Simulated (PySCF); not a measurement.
# C6H10: runs on many settings

Aim: see how C6H10 (`C=CC1CCC1`) answers to the choice of functional, basis, grid and SCF options.

Programs: PySCF 2.14.0, with density-fitted response routines of our own. Each step states its level of theory. These are calculated values for one molecule in the gas phase, unless marked as measured. Atoms are numbered from 0 throughout.

## Step 1: The starting structure

16 atoms, charge 0, multiplicity 1; geometry from: GFN2-xTB.

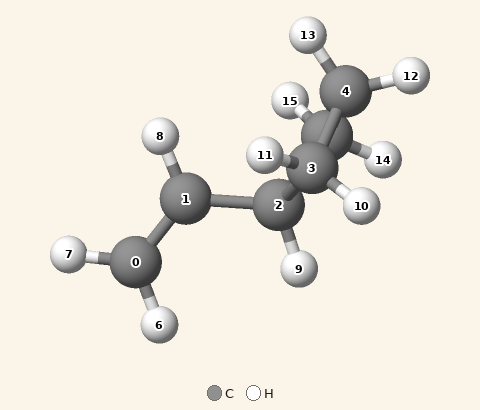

The starting geometry (carbon grey, hydrogen white), atoms numbered.

## Step 2: Shielding tensors: PBE0/pcSseg-1

What the job is given:

```
{"job": {"kind": "nmr", "xc": "PBE0", "basis": "pcSseg-1"}, "charge": 0, "multiplicity": 1}
C     -2.491371    -0.730348    -0.075626
C     -1.354286    -0.130745     0.224960
C     -0.076935    -0.312584    -0.517600
C      1.112722    -0.704969     0.389395
C      1.677068     0.716358     0.259981
C      0.647521     1.014396    -0.838604
H     -2.569809    -1.411951    -0.907153
H     -3.391154    -0.569539     0.493856
H     -1.302025     0.548011     1.066773
H     -0.233096    -0.968880    -1.375276
H      1.750368    -1.463495    -0.059165
H      0.843052    -1.021361     1.394963
H      2.720673     0.785579    -0.039690
H      1.531710     1.316482     1.155883
H      1.077317     1.028068    -1.837725
H      0.050648     1.913923    -0.701152
```

With the program's defaults for keys left out, this is: GIAO PBE0/pcSseg-1 NMR shielding, non-relativistic, gas phase.

On the command line:

```bash
OMP_NUM_THREADS=1 python probes_run.py task.json out
```

One launch serves the whole session: the jobs run in the order shown.

The log of the run:

```text
coarse grid: 12720 points
cycle   1  E = -234.2035207670  dE =  6.885e-01  |g| = 3.827e-01  |ddm| = 3.485e+00
cycle   2  E = -234.2004974725  dE =  3.023e-03  |g| = 4.120e-01  |ddm| = 7.178e-01
cycle   3  E = -234.2450856431  dE = -4.459e-02  |g| = 4.448e-02  |ddm| = 3.926e-01
cycle   4  E = -234.2453679183  dE = -2.823e-04  |g| = 2.584e-02  |ddm| = 6.123e-02
cycle   5  E = -234.2455242390  dE = -1.563e-04  |g| = 7.878e-03  |ddm| = 2.568e-02
cycle   6  E = -234.2455387187  dE = -1.448e-05  |g| = 2.226e-03  |ddm| = 6.791e-03
cycle   7  E = -234.2455399332  dE = -1.214e-06  |g| = 1.383e-04  |ddm| = 1.848e-03
final grid: 120968 points
cycle   8  E = -234.2837303162  dE = -4.008e-05  |g| = 8.305e-03  |ddm| = 3.573e-02
cycle   9  E = -234.2837231882  dE =  7.128e-06  |g| = 9.937e-03  |ddm| = 1.647e-02
cycle  10  E = -234.2837483922  dE = -2.520e-05  |g| = 1.196e-03  |ddm| = 9.349e-03
cycle  11  E = -234.2837487366  dE = -3.444e-07  |g| = 2.857e-04  |ddm| = 1.158e-03
cycle  12  E = -234.2837487554  dE = -1.880e-08  |g| = 8.954e-05  |ddm| = 2.541e-04
cycle  13  E = -234.2837487573  dE = -1.862e-09  |g| = 1.830e-05  |ddm| = 8.556e-05
cycle  14  E = -234.2837487574  dE = -8.271e-11  |g| = 1.958e-06  |ddm| = 1.906e-05
converged SCF energy = -234.2837487574

GIAO shielding tensors (ppm)
atom      isotropic    diamagn.    paramagn.     s11        s22        s33       span
  0 C       69.157     253.169    -184.012    -38.003     87.873    157.602    195.606
  1 C       33.661     254.900    -221.239    -91.204     43.764    148.422    239.626
  2 C      145.462     247.147    -101.685    138.236    147.666    150.485     12.249
  3 C      159.207     248.841     -89.634    141.580    155.274    180.766     39.185
  4 C      169.080     250.086     -81.006    157.529    164.616    185.096     27.567
  5 C      159.598     249.196     -89.598    142.603    155.623    180.570     37.967
  6 H       26.558      31.202      -4.644     23.458     25.542     30.675      7.217
  7 H       26.592      29.107      -2.515     23.837     25.307     30.631      6.795
  8 H       25.257      32.175      -6.918     22.181     24.502     29.087      6.907
  9 H       29.041      33.250      -4.209     25.303     28.535     33.285      7.982
 10 H       29.230      30.924      -1.695     26.336     27.317     34.036      7.701
 11 H       30.036      30.836      -0.800     27.216     27.658     35.233      8.017
 12 H       29.778      29.571       0.208     26.490     26.761     36.083      9.593
 13 H       29.534      30.432      -0.898     26.611     27.323     34.668      8.057
 14 H       29.242      30.838      -1.596     26.380     27.264     34.083      7.703
 15 H       30.022      30.779      -0.758     27.205     27.579     35.280      8.075
```

Wall time 17 s (1 thread of Arm Neoverse V2, shared host).

Shifts follow as δ = σ(reference) − σ, with reference shieldings (ppm) from runs at the same level and on the same kind of geometry: 1H TMS 31.72, 13C TMS 186.9. The references are single molecules in the gas phase. Atoms listed in one row are averaged.

| atoms | environment | σ (ppm) | δ (ppm) | δ scaled to CDCl3 |
| --- | --- | --- | --- | --- |
| C1 | alkene CH | 33.7 | 153.3 | 147.7 |
| C0 | terminal =CH2 carbon | 69.2 | 117.8 | 113.0 |
| C2 | allylic sp3 CH | 145.5 | 41.5 | 38.6 |
| C3, C5 | sp3 CH2 in a ring | 159.4 | 27.5 | 24.9 |
| C4 | sp3 CH2 in a ring | 169.1 | 17.8 | 15.5 |
| H8 | hydrogen on an alkene CH | 25.26 | 6.46 | 6.20 |
| H6 | hydrogen on a terminal =CH2 carbon | 26.56 | 5.16 | 4.97 |
| H7 | hydrogen on a terminal =CH2 carbon | 26.59 | 5.13 | 4.94 |
| H9 | hydrogen on an allylic sp3 CH | 29.04 | 2.68 | 2.63 |
| H10, H14 | hydrogen on an sp3 CH2 in a ring | 29.24 | 2.48 | 2.44 |
| H13 | hydrogen on an sp3 CH2 in a ring | 29.53 | 2.18 | 2.16 |
| H12 | hydrogen on an sp3 CH2 in a ring | 29.78 | 1.94 | 1.93 |
| H11, H15 | hydrogen on an sp3 CH2 in a ring | 30.03 | 1.69 | 1.70 |

The scaled column applies a straight-line fit of computed shieldings to shifts measured in CDCl3 (root-mean-square error 0.16 ppm for H, 1.9 ppm for C).

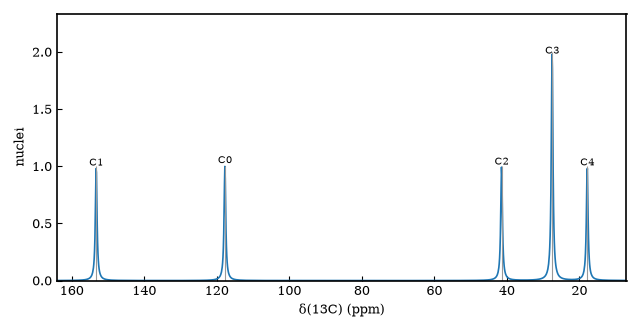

13C lines at the computed shifts, without couplings. Lines are broadened to a width of 0.54 ppm (Lorentzian).

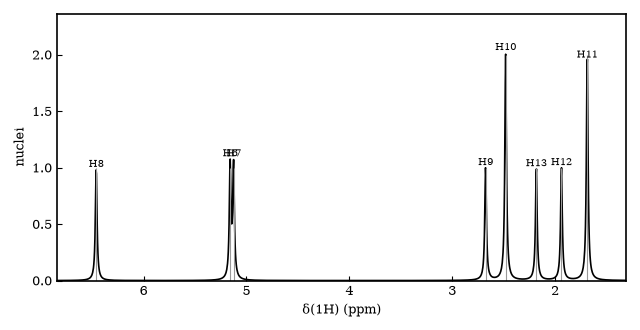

1H lines at the computed shifts, without couplings. Lines are broadened to a width of 0.02 ppm (Lorentzian).

The run also stored atomic charges by several schemes (e):

| atoms | Mulliken | IAO | Hirshfeld | ESP fit |
| --- | --- | --- | --- | --- |
| C0 | -0.14 | -0.33 | -0.11 | -0.50 |
| C1 | -0.14 | -0.13 | -0.04 | -0.26 |
| C2 | -0.34 | -0.11 | -0.02 | 0.40 |
| C3, C5 | -0.14 | -0.27 | -0.07 | -0.34 |
| C4 | -0.22 | -0.27 | -0.07 | 0.09 |

Mulliken charges:

C0 -0.14; C1 -0.14; C2 -0.34; C3 -0.14; C4 -0.22; C5 -0.14; H6 0.11; H7 0.11; H8 0.09; H9 0.11; H10 0.12; H11 0.12; H12 0.12; H13 0.12; H14 0.12; H15 0.12

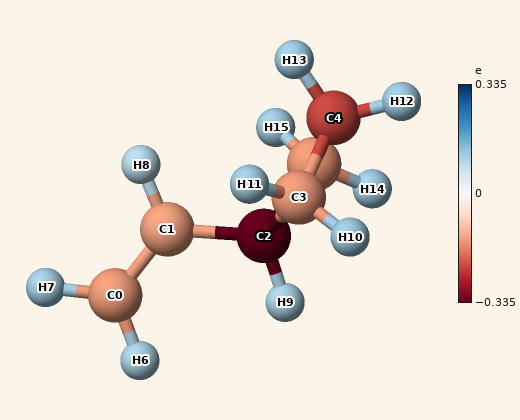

Mulliken charges, as colours on the atoms.

Mayer bond orders: C0–C1 1.99, C1–C2 0.97, C2–C3 0.99, C3–C4 1.04, C4–C5 1.04, C5–C2 1.00.

Ring of atoms C2, C3, C4, C5: NICS(0) 1.9, NICS(1) 0.6, NICS(1)zz 4.1 ppm (means of both faces).

Orbitals, density, ELF and potential are computed afterwards from the orbital file.

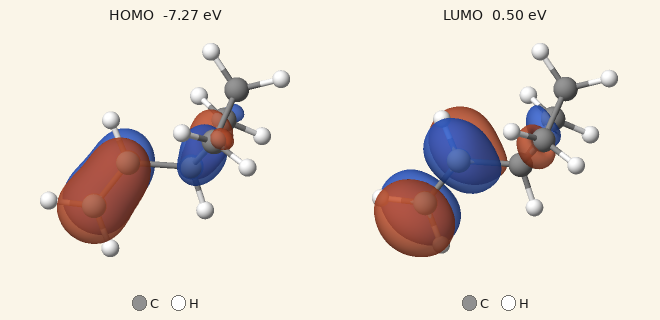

Frontier orbitals at PBE0/pcSseg-1; each surface holds 70 % of the orbital's density, blue and red mark the sign.

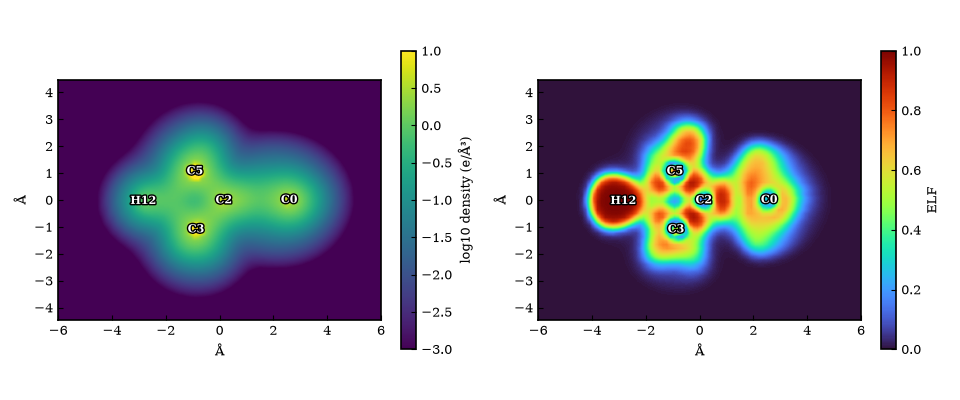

Density (left) and ELF (right) in a plane through or near 5 of the atoms.

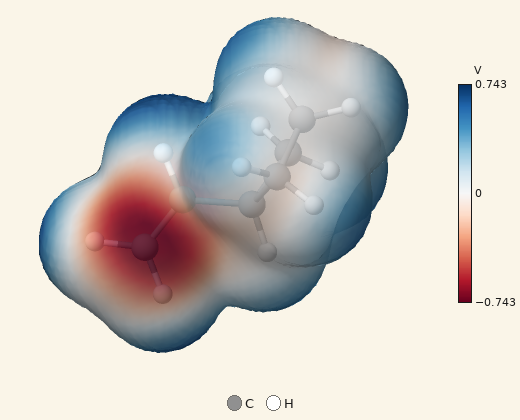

The potential that a unit positive charge feels on the 0.002 e/bohr³ surface, from -0.74 V near C0 to 0.64 V near H8.

## Step 3: Ultraviolet spectrum: PBE0/def2-SVPD

Settings changed since step 2:

```diff
@@ -1,2 +1,2 @@
-{"job": {"kind": "nmr", "xc": "PBE0", "basis": "pcSseg-1"}, "charge": 0, "multiplicity": 1}
+{"job": {"kind": "uv", "xc": "PBE0", "basis": "def2-SVPD", "nstates": 6, "ntriplets": 2}, "charge": 0, "multiplicity": 1}
 C     -2.491371    -0.730348    -0.075626
```

Method: TDDFT PBE0/def2-SVPD, vertical, gas phase, core orbitals frozen in the response.

The log of the run:

```text
coarse grid: 12720 points
cycle   1  E = -234.0826192593  dE =  6.303e-01  |g| = 3.665e-01  |ddm| = 7.046e+00
cycle   2  E = -234.0790594020  dE =  3.560e-03  |g| = 3.980e-01  |ddm| = 1.707e+00
cycle   3  E = -234.1220220879  dE = -4.296e-02  |g| = 4.268e-02  |ddm| = 8.493e-01
cycle   4  E = -234.1222635528  dE = -2.415e-04  |g| = 2.775e-02  |ddm| = 2.155e-01
cycle   5  E = -234.1224520539  dE = -1.885e-04  |g| = 7.453e-03  |ddm| = 5.804e-02
cycle   6  E = -234.1224653759  dE = -1.332e-05  |g| = 2.032e-03  |ddm| = 1.989e-02
cycle   7  E = -234.1224664146  dE = -1.039e-06  |g| = 1.411e-04  |ddm| = 4.100e-03
final grid: 120968 points
cycle   8  E = -234.1600012317  dE = -4.515e-05  |g| = 7.937e-03  |ddm| = 2.305e-01
cycle   9  E = -234.1599944779  dE =  6.754e-06  |g| = 9.484e-03  |ddm| = 3.971e-02
cycle  10  E = -234.1600181971  dE = -2.372e-05  |g| = 1.170e-03  |ddm| = 2.310e-02
cycle  11  E = -234.1600185369  dE = -3.398e-07  |g| = 2.749e-04  |ddm| = 2.874e-03
cycle  12  E = -234.1600185548  dE = -1.787e-08  |g| = 8.598e-05  |ddm| = 7.554e-04
cycle  13  E = -234.1600185565  dE = -1.745e-09  |g| = 2.210e-05  |ddm| = 2.415e-04
cycle  14  E = -234.1600185566  dE = -1.284e-10  |g| = 1.969e-06  |ddm| = 6.819e-05
converged SCF energy = -234.1600185566

Static polarisability (au): isotropic 70.318, principal 60.671 61.745 88.537

Singlet excitations
state   eV       nm        f      main configurations
  1   7.1287    173.9   0.06051   H->L+1 0.81, H->L+3 0.15
  2   7.2262    171.6   0.39784   H->L 0.84
  3   7.3096    169.6   0.02004   H->L+2 0.92
  4   7.5027    165.3   0.00683   H->L+3 0.79, H->L+1 0.16
  5   7.5500    164.2   0.00303   H-1->L 0.88, H-2->L 0.09
  6   7.7598    159.8   0.00007   H-2->L 0.82, H-1->L 0.10

Triplet excitations (Tamm-Dancoff, eV): 4.4401 7.0082
```

Wall time 25 s (1 thread of Arm Neoverse V2, shared host).

Frontier orbitals and where they lie:

| orbital | eV | atoms |
| --- | --- | --- |
| HOMO−3 | -8.81 | C5 22 %, C3 21 %, C4 20 % |
| HOMO−2 | -8.75 | C2 12 %, C4 12 %, C3 10 % |
| HOMO−1 | -8.51 | C2 22 %, C4 22 %, C5 15 % |
| HOMO | -7.27 | C0 36 %, C1 30 %, C2 8 % |
| LUMO | 0.41 | C0 34 %, C1 32 %, H6 6 % |
| LUMO+1 | 0.92 | C4 14 %, C5 12 %, C3 11 % |
| LUMO+2 | 1.20 | H9 17 %, H13 11 %, H8 10 % |

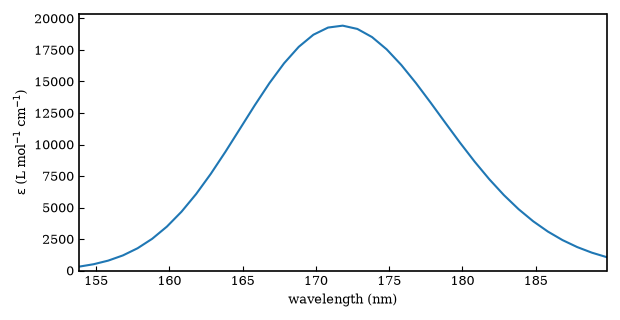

Absorption spectrum: each of the 6 states is a Gaussian band of 0.4 eV half-width at 1/e. Beyond the last state computed it falls off for lack of states.

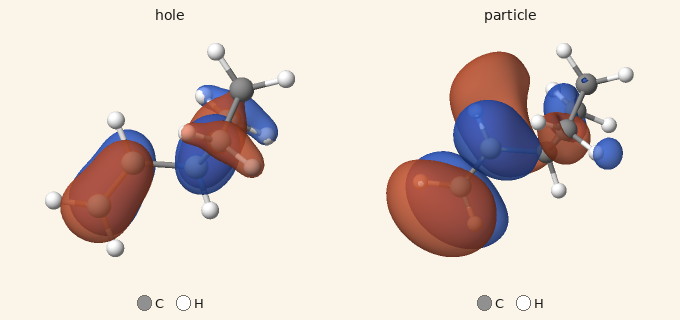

Leading natural transition orbitals of singlet state 2: the electron leaves the hole (left) for the particle orbital (right).

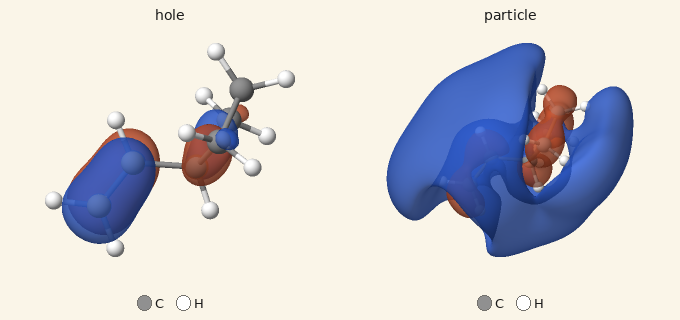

Leading natural transition orbitals of singlet state 1: the electron leaves the hole (left) for the particle orbital (right).

Further results of this job:

| property | computed |
| --- | --- |
| dipole moment (D) | 0.47 |
| polarisability (Å³) | 10.42 |
| HOMO–LUMO gap (eV) | 7.68 |
| −ε(HOMO) (eV) | 7.27 |

(Part 1 of 2 ends here.)
